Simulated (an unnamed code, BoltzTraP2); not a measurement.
**GeF2 (invented, rutile type): deformation potentials from strained cells**

Wanted: volume and shear deformation potentials of GeF2 (invented, rutile type), with elastic constants from the same runs. The cell was relaxed beforehand at this level; its volume lies 31.2 % over that of the starting entry.

Method: DFT PBEsol, scalar-relativistic, plane waves, PAW, in the unnamed code.

## 1. The starting structure

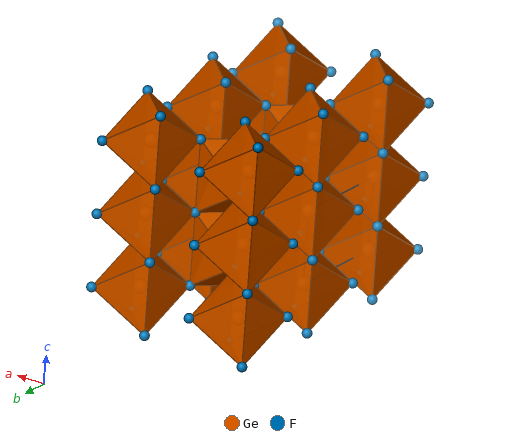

The cell as given, from a free direction (germanium orange, fluorine blue). 1×2×2 cells are drawn. Some periodic images of atoms are drawn too.

## 2. Tight relaxation

The runs that follow take small differences, which need a base closer to rest than an ordinary relaxation gives.

Input file input.yaml:

```yaml
crystal:
  lattice:
    - [5.1632894328, 0.0, 0.0]
    - [0.0, 5.1632894328, 0.0]
    - [0.0, 0.0, 3.4919052623]
  atoms:
    - { symbol: Ge, position: [0.0, 0.0, 0.0] }
    - { symbol: Ge, position: [0.5, 0.5, 0.5] }
    - { symbol: F, position: [0.3024335637, 0.3024335637, 0.0] }
    - { symbol: F, position: [0.6975664363, 0.6975664363, 0.0] }
    - { symbol: F, position: [0.8024335637, 0.1975664363, 0.5] }
    - { symbol: F, position: [0.1975664363, 0.8024335637, 0.5] }
kpoints:
  mp_grid: { grid: [6, 6, 8] }
hamiltonian:
  xc: pbesol
scf:
  occupations: { method: fixed }
output:
  forces: true
  stress: true
  eigenvalues: true
relax:
  adjacent_minimum: "off"
  f_tol: 0.001
  max_steps: 60
  cell: { stress_tol: 0.01 }
```

Run with:

```
dft run input.yaml --threads 4 --pin off --max-ram 9216MiB --backend cpu --events-out ev --progress --plain --runs-dir out
```

Numbers of over 12 decimals in the logs are rounded to 6 here.

The program printed:

```text
Engine: dft, x86_64-unknown-linux-gnu
Pseudopotentials: kind: paw
Pseudopotential: Ge, paw, valence charge 14, recommended cutoff 420 eV (normal), Ge.paw
Pseudopotential: F, paw, valence charge 7, recommended cutoff 420 eV (normal), F.paw
Functional definition: PBEsol
  exchange = pbesol_x
  correlation = pbesol_c
Crystal: 6 atoms, lattice volume = 93.093 Å³
[...]
cell:  # Å, volume = 93.1183 Å³
    - [5.163383, 0.0, 0.0]
    - [0.0, 5.163383, 0.0]
    - [0.0, 0.0, 3.492742]
  atoms:
    - { symbol: Ge, position: [0, 0.0, 0.0] }
    - { symbol: Ge, position: [0.5, 0.5, 0.5] }
    - { symbol: F, position: [0.302464, 0.302464, 0.0] }
    - { symbol: F, position: [0.697536, 0.697536, 0.0] }
    - { symbol: F, position: [0.802464, 0.197536, 0.5] }
    - { symbol: F, position: [0.197536, 0.802464, 0.5] }
[key lines of the parts left out:]
SCF converged after 7 iterations
Free energy (F): -11709.076538 eV
Fermi energy:    4.284397 eV
P = ⅓ Tr σ = 0.0055 GPa (0.055 kbar)
```

It took 3.1 s on 4 threads of Intel Xeon 6975P-C (Granite Rapids), shared host; peak memory 0.52 GiB.

Little changed from the start: no atom moved by 0.005 Å and no cell edge by 0.1 %.

This step gave:

* free energy: -11709.0765 eV
* pressure: 0.005456 GPa
* energy per atom: -1951.5128 eV
* volume per atom: 15.52 Å³
* VBM k: 0, 0, 0.25
* CBM k: 0, 0, 0
* gap on the ground-state mesh: 2.776 eV
* direct gap on the ground-state mesh: 2.876 eV

## 3. Curvature at the band edges

The curvature is taken from levels at small steps around each extremum, in 13 directions and at two step lengths.

Input file input.yaml:

```yaml
crystal:
  lattice:
    - [5.1633829729, 0.0, 0.0]
    - [0.0, 5.1633829729, 0.0]
    - [0.0, 0.0, 3.4927424913]
  atoms:
    - { symbol: Ge, position: [0.0, 0.0, 0.0] }
    - { symbol: Ge, position: [0.5, 0.5, 0.5] }
    - { symbol: F, position: [0.3024637504, 0.3024637504, 0.0] }
    - { symbol: F, position: [0.6975362496, 0.6975362496, 0.0] }
    - { symbol: F, position: [0.8024637504, 0.1975362496, 0.5] }
    - { symbol: F, position: [0.1975362496, 0.8024637504, 0.5] }
kpoints:
  mp_grid: { grid: [6, 6, 8] }
hamiltonian:
  xc: pbesol
scf:
  occupations: { method: gaussian, width: 0.01 }
  n_extra_bands: 12
output:
  eigenvalues: true
  eigenstates:
    kpoints:
      - [0.0, 0.0, 0.0]
      - [0.006574223, 0.0, 0.0]
      - [0.0, 0.006574223, 0.0]
      - [0.0, 0.0, 0.004447098]
      - [0.004648678, 0.004648678, 0.0]
      - [0.004648678, -0.004648678, 0.0]
      - [0.004648678, 0.0, 0.003144573]
      - [0.004648678, 0.0, -0.003144573]
      [... 151 more points cut here ...]
checkpoint:
  read: start.run
  write: ck
  compress: false
  write_wavefunctions: false
  write_every: 100000
```

The program printed:

```text
Warning: checkpoint.read: basis.xc_grid differs: saved 2, current 1 (points along each axis for each point of the dense box; where the key is left out runs that use forces, runs that use the stress, dielectric runs by a finite field, finite-displacement phonons, runs of phonons.displacement_patterns under a GGA or a meta-GGA, phonons by method: dfpt, dielectric runs by the response, runs on support functions, runs on [...]
[...]
--- Band table (eV; the first three rows and the last of 50) ---
  k-point 0: bands = [... 24 lower, 0.7559, 0.7559, 1.0553, 4.1840, 7.0603, 7.0603, 9.8544, 10.4753, ... 8 higher]
  k-point 1: bands = [... 24 lower, 0.7366, 0.9038, 1.0117, 4.2440, 7.3988, 7.3988, 9.4462, 10.4680, ... 8 higher]
  k-point 2: bands = [... 24 lower, 0.6662, 0.8821, 1.9131, 4.2844, 8.2167, 8.2167, 8.8415, 10.1312, ... 8 higher]
  k-point 49: bands = [... 24 lower, 0.7046, 0.7046, 2.9789, 2.9789, 9.0431, 9.0431, 9.3098, 9.3098, ... 8 higher]
[key lines of the parts left out:]
SCF converged after 2 iterations
Free energy (F): -11709.076706 eV
Fermi energy:    5.672375 eV
```

The job ended after 3.1 s (4 threads; peak memory 0.58 GiB).

This step gave:

```yaml
free_energy: -11709.0767 eV
gap: 2.770 eV
least_direct_gap_at_the_extrema: 2.876 eV
```

Principal masses from central differences at 0.008 and 0.03 1/Å; none where several bands meet, where no mass tensor could be fitted or where the gap at the point is too small for a parabola. Band extrema:

```
      band             point      k1      k2      k3  valleys in the zone  degeneracy  E - E_VBM (eV)  direct gap there (eV)  m1 (m_e)  m2 (m_e)  m3 (m_e)  DOS mass of one valley (m_e)  conductivity mass (m_e)  non-parabolicity (1/eV)
conduction                 Γ       0       0       0                    1           2            2.77                  2.876         -         -         -                             -                        -                        -
conduction  (0.25,0.25,-0.5)  0.2467  0.2467    -0.5                    4           1           3.204                  3.808     0.292     0.824      14.8                          1.53                    0.638                        -
   valence          Γ-Z 0.45       0       0  0.2227                    2           1               0                  3.727      1.02      1.02      1.83                          1.24                      1.2                        -
```

The refined gap is 2.770 eV, 6 meV under the value on the ground-state mesh, which misses an extremum.

## 4. Strained cell: uniform, +0.5 %

Uniform scaling of the cell gives the volume potentials and the stiffness against it.

The cell differs from the one that the last finished run ended in (a 5.163 → 5.189 Å, b 5.163 → 5.189 Å, c 3.493 → 3.510 Å).

Input file input.yaml:

```yaml
crystal:
  lattice:
    - [5.1891998878, 0.0, 0.0]
    - [0.0, 5.1891998878, 0.0]
    - [0.0, 0.0, 3.5102062038]
  atoms:
    - { symbol: Ge, position: [0.0, 0.0, 0.0] }
    - { symbol: Ge, position: [0.5, 0.5, 0.5] }
    - { symbol: F, position: [0.3024637504, 0.3024637504, 0.0] }
    - { symbol: F, position: [0.6975362496, 0.6975362496, 0.0] }
    - { symbol: F, position: [0.8024637504, 0.1975362496, 0.5] }
    - { symbol: F, position: [0.1975362496, 0.8024637504, 0.5] }
kpoints:
  mp_grid: { grid: [4, 4, 6] }
hamiltonian:
  xc: pbesol
scf:
  occupations: { method: gaussian, width: 0.01 }
  n_extra_bands: 9
output:
  forces: true
  stress: true
  eigenvalues: true
  eigenstates:
    kpoints:
      - [0.0, 0.0, 0.0]
      - [-0.246707112, -0.246669687, 0.5]
      - [-0.246707112, 0.246669687, 0.5]
      - [0.0, 0.0, -0.222746114]
  write_potential: true
  volumetric_format: npy
relax:
  adjacent_minimum: "off"
  f_tol: 0.002
  max_steps: 30
```

The program printed:

```text
[...]
F+E_penalty+E_count = -11709.07171003 eV   max|allowed force component| = 8.028e-6 eV/Å
  atoms:
    - { symbol: Ge, position: [0, 0, 0] }
    - { symbol: Ge, position: [0.500000, 0.500000, 0.500000] }
    - { symbol: F, position: [0.302910, 0.302910, 0] }
    - { symbol: F, position: [0.697090, 0.697090, 0] }
    - { symbol: F, position: [0.802910, 0.197090, 0.500000] }
    - { symbol: F, position: [0.197090, 0.802910, 0.500000] }
[key lines of the parts left out:]
SCF converged after 6 iterations
Free energy (F): -11709.071710 eV
Fermi energy:    5.444153 eV
P = ⅓ Tr σ = -1.1036 GPa (-11.036 kbar)
```

Wall time 1.9 s (4 threads); peak memory 0.48 GiB; 6.7 s of CPU time.

No atom moved by 0.005 Å in the relaxation.

A gap read on the k-mesh alone can miss the band edges.

From the run's Fermi level; bands 1 to 28 are filled. Levels at the listed points:

| k1 | k2 | k3 | band 26 (eV) | band 27 (eV) | band 28 (eV) | band 29 (eV) | band 30 (eV) | band 31 (eV) |
| --- | --- | --- | --- | --- | --- | --- | --- | --- |
| 0 | 0 | 0 | -4.802 | -4.508 | -1.508 | 1.419 | 1.419 | 4.185 |
| -0.2467 | -0.2467 | 0.5 | -4.905 | -2.325 | -1.981 | 1.841 | 3.226 | 3.944 |
| -0.2467 | 0.2467 | 0.5 | -4.905 | -2.325 | -1.981 | 1.841 | 3.226 | 3.944 |
| 0 | 0 | -0.2227 | -4.641 | -3.924 | -1.4 | 2.359 | 2.359 | 3.296 |

The pressure is -1.10 GPa.

## 5. Strained cell: uniform, -0.5 %

The opposite sign, so that central differences cancel the even orders.

The cell differs from the one that the last finished run ended in (a 5.189 → 5.138 Å, b 5.189 → 5.138 Å, c 3.510 → 3.475 Å).

Changes to input.yaml since step 4:

```diff
@@ -2,5 +2,5 @@
   lattice:
-    - [5.1891998878, 0.0, 0.0]
-    - [0.0, 5.1891998878, 0.0]
-    - [0.0, 0.0, 3.5102062038]
+    - [5.1375660581, 0.0, 0.0]
+    - [0.0, 5.1375660581, 0.0]
+    - [0.0, 0.0, 3.4752787789]
   atoms:
```

The program printed:

```text
[...]
Crystal: 6 atoms, lattice volume = 91.729 Å³
Basis set: ecut = 420 eV, 1787 PW (Γ), exchange–correlation on 72×72×48 points (8 copies of the dense FFT grid, shifted against one another)
Bands: 37, of which v1, the nominal top of the filled ones, is band 28 counted from 1 (27 counted from 0)
Symmetry: 16 space group operations
[...]
--- Relaxed structure (3 steps of the walk, 3 accepted, 0 SCFs on fresh bases) ---
  F+E_penalty+E_count = -11709.07121849 eV   max|allowed force component| = 1.681e-5 eV/Å
  atoms:
    - { symbol: Ge, position: [0, 0, 0] }
    - { symbol: Ge, position: [0.500000, 0.500000, 0.5] }
    - { symbol: F, position: [0.302105, 0.302105, 0] }
    - { symbol: F, position: [0.697895, 0.697895, 0] }
    - { symbol: F, position: [0.802105, 0.197895, 0.5] }
    - { symbol: F, position: [0.197895, 0.802105, 0.5] }
[key lines of the parts left out:]
SCF converged after 5 iterations
Free energy (F): -11709.071218 eV
Fermi energy:    5.892391 eV
P = ⅓ Tr σ = 1.2021 GPa (12.021 kbar)
```

Elapsed: 1.9 s, on 4 threads; peak memory 0.47 GiB.

No atom moved by 0.005 Å in the relaxation.

From the run's Fermi level; bands 1 to 28 are filled. Levels at the listed points:

```csv
k1,k2,k3,band 26 (eV),band 27 (eV),band 28 (eV),band 29 (eV),band 30 (eV),band 31 (eV)
0,0,0,-5.02,-4.715,-1.457,1.369,1.369,4.194
-0.2467,-0.2467,0.5,-5.136,-2.338,-1.975,1.817,3.229,4.021
-0.2467,0.2467,0.5,-5.136,-2.338,-1.975,1.817,3.229,4.021
0,0,-0.2227,-4.858,-4.014,-1.352,2.342,2.342,3.283
```

The pressure is 1.20 GPa.

## 6. Strained cell: along x, +0.5 %

A stretch along x gives the potentials and stresses for that axis.

The cell differs from the one that the last finished run ended in (a 5.138 → 5.189 Å, b 5.138 → 5.163 Å, c 3.475 → 3.493 Å).

Changes to input.yaml since step 5:

```diff
@@ -2,5 +2,5 @@
   lattice:
-    - [5.1375660581, 0.0, 0.0]
-    - [0.0, 5.1375660581, 0.0]
-    - [0.0, 0.0, 3.4752787789]
+    - [5.1891998878, 0.0, 0.0]
+    - [0.0, 5.1633829729, 0.0]
+    - [0.0, 0.0, 3.4927424913]
   atoms:
```

The program printed:

```text
[...]
Crystal: 6 atoms, lattice volume = 93.584 Å³
Basis set: ecut = 420 eV, 1835 PW (Γ), exchange–correlation on 72×72×48 points (8 copies of the dense FFT grid, shifted against one another)
Bands: 37, of which v1, the nominal top of the filled ones, is band 28 counted from 1 (27 counted from 0)
Symmetry: 8 space group operations
[...]
F+E_penalty+E_count = -11709.07579902 eV   max|allowed force component| = 2.821e-4 eV/Å
  atoms:
    - { symbol: Ge, position: [0.0, 0.0, 0.0] }
    - { symbol: Ge, position: [0.5, 0.500000, 0.500000] }
    - { symbol: F, position: [0.3024637504, 0.302464, 0.0] }
    - { symbol: F, position: [0.6975362496, 0.697536, 0.0] }
    - { symbol: F, position: [0.8024637504, 0.197536, 0.500000] }
    - { symbol: F, position: [0.197536, 0.802464, 0.500000] }
[key lines of the parts left out:]
SCF converged after 2 iterations
Free energy (F): -11709.075799 eV
Fermi energy:    5.596316 eV
P = ⅓ Tr σ = -0.3531 GPa (-3.531 kbar)
```

Wall time 1.7 s (4 threads); peak memory 0.49 GiB; 6 s of CPU time.

Hardly anything moved in the relaxation; the energy changed by under 0.2 meV an atom.

From the run's Fermi level; bands 1 to 28 are filled. Levels at the listed points:

```
     k1       k2       k3  band 26 (eV)  band 27 (eV)  band 28 (eV)  band 29 (eV)  band 30 (eV)  band 31 (eV)
      0        0        0        -4.874        -4.582        -1.487           1.4         1.404         4.195
-0.2467  -0.2467      0.5        -4.988        -2.337        -1.988         1.821         3.211         3.962
-0.2467   0.2467      0.5        -4.988        -2.337        -1.988         1.821         3.211         3.962
      0        0  -0.2227        -4.718        -3.958        -1.383          2.35         2.359         3.287
```

## 7. Strained cell: along x, -0.5 %

The opposite sign, so that central differences cancel the even orders.

The cell differs from the one that the last finished run ended in (a 5.189 → 5.138 Å).

Changes to input.yaml since step 6:

```diff
@@ -2,3 +2,3 @@
   lattice:
-    - [5.1891998878, 0.0, 0.0]
+    - [5.1375660581, 0.0, 0.0]
     - [0.0, 5.1633829729, 0.0]
```

The program printed:

```text
[...]
Crystal: 6 atoms, lattice volume = 92.653 Å³
Basis set: ecut = 420 eV, 1823 PW (Γ), exchange–correlation on 72×72×48 points (8 copies of the dense FFT grid, shifted against one another)
Bands: 37, of which v1, the nominal top of the filled ones, is band 28 counted from 1 (27 counted from 0)
Symmetry: 8 space group operations
[...]
F+E_penalty+E_count = -11709.07579989 eV   max|allowed force component| = 1.456e-3 eV/Å
  atoms:
    - { symbol: Ge, position: [0.0, 0.0, 0.0] }
    - { symbol: Ge, position: [0.500000, 0.5, 0.500000] }
    - { symbol: F, position: [0.3024637504, 0.3024637504, 0.0] }
    - { symbol: F, position: [0.6975362496, 0.697536, 0.0] }
    - { symbol: F, position: [0.8024637504, 0.1975362496, 0.500000] }
    - { symbol: F, position: [0.1975362496, 0.8024637504, 0.500000] }
[key lines of the parts left out:]
SCF converged after 2 iterations
Free energy (F): -11709.075800 eV
Fermi energy:    5.734571 eV
P = ⅓ Tr σ = 0.3736 GPa (3.736 kbar)
```

The job ended after 1.7 s (4 threads; peak memory 0.49 GiB).

No atom moved by 0.005 Å in the relaxation.

From the run's Fermi level; bands 1 to 28 are filled. Levels at the listed points:

```csv
k1,k2,k3,band 26 (eV),band 27 (eV),band 28 (eV),band 29 (eV),band 30 (eV),band 31 (eV)
0,0,0,-4.932,-4.638,-1.475,1.386,1.39,4.184
-0.2467,-0.2467,0.5,-5.049,-2.327,-1.969,1.838,3.242,4.005
-0.2467,0.2467,0.5,-5.049,-2.327,-1.969,1.838,3.242,4.005
0,0,-0.2227,-4.778,-3.979,-1.367,2.344,2.353,3.292
```

## 8. Strained cell: along z, +0.5 %

A stretch along z gives the potentials and stresses for that axis.

The cell differs from the one that the last finished run ended in (a 5.138 → 5.163 Å, c 3.493 → 3.510 Å).

Changes to input.yaml since step 7:

```diff
@@ -2,5 +2,5 @@
   lattice:
-    - [5.1375660581, 0.0, 0.0]
+    - [5.1633829729, 0.0, 0.0]
     - [0.0, 5.1633829729, 0.0]
-    - [0.0, 0.0, 3.4927424913]
+    - [0.0, 0.0, 3.5102062038]
   atoms:
```

The program printed:

```text
[...]
Crystal: 6 atoms, lattice volume = 93.584 Å³
Basis set: ecut = 420 eV, 1851 PW (Γ), exchange–correlation on 72×72×48 points (8 copies of the dense FFT grid, shifted against one another)
Bands: 37, of which v1, the nominal top of the filled ones, is band 28 counted from 1 (27 counted from 0)
Symmetry: 16 space group operations
[...]
--- Relaxed structure (3 steps of the walk, 3 accepted, 0 SCFs on fresh bases) ---
  F+E_penalty+E_count = -11709.07572306 eV   max|allowed force component| = 7.734e-6 eV/Å
  atoms:
    - { symbol: Ge, position: [0, 0, 0.0] }
    - { symbol: Ge, position: [0.5, 0.5, 0.500000] }
    - { symbol: F, position: [0.302921, 0.302921, 0.0] }
    - { symbol: F, position: [0.697079, 0.697079, 0.0] }
    - { symbol: F, position: [0.802921, 0.197079, 0.500000] }
    - { symbol: F, position: [0.197079, 0.802921, 0.500000] }
[key lines of the parts left out:]
SCF converged after 6 iterations
Free energy (F): -11709.075723 eV
Fermi energy:    5.580391 eV
P = ⅓ Tr σ = -0.4124 GPa (-4.124 kbar)
```

Run time: 2 s. Hardware: 4 threads; peak memory 0.48 GiB.

From the run's Fermi level; bands 1 to 28 are filled. Levels at the listed points:

| k1 | k2 | k3 | band 26 (eV) | band 27 (eV) | band 28 (eV) | band 29 (eV) | band 30 (eV) | band 31 (eV) |
| --- | --- | --- | --- | --- | --- | --- | --- | --- |
| 0 | 0 | 0 | -4.858 | -4.563 | -1.497 | 1.405 | 1.405 | 4.175 |
| -0.2467 | -0.2467 | 0.5 | -4.966 | -2.315 | -1.963 | 1.858 | 3.256 | 3.987 |
| -0.2467 | 0.2467 | 0.5 | -4.966 | -2.315 | -1.963 | 1.858 | 3.256 | 3.987 |
| 0 | 0 | -0.2227 | -4.7 | -3.944 | -1.385 | 2.353 | 2.353 | 3.302 |

(Continued in part 2 of 2.)

[Launcher and loader lines and one remark on files are left out of these logs.]

[Logs are printed without paths, hosts, clocks, repeated set-up lines and the standing remarks that a program may print on its own settings, such as how far it seeks lower states.]

[Hosts, paths, dates, database ids (printed as entryN), source tags and the programs' standing remarks are cut or masked in the printed files.]
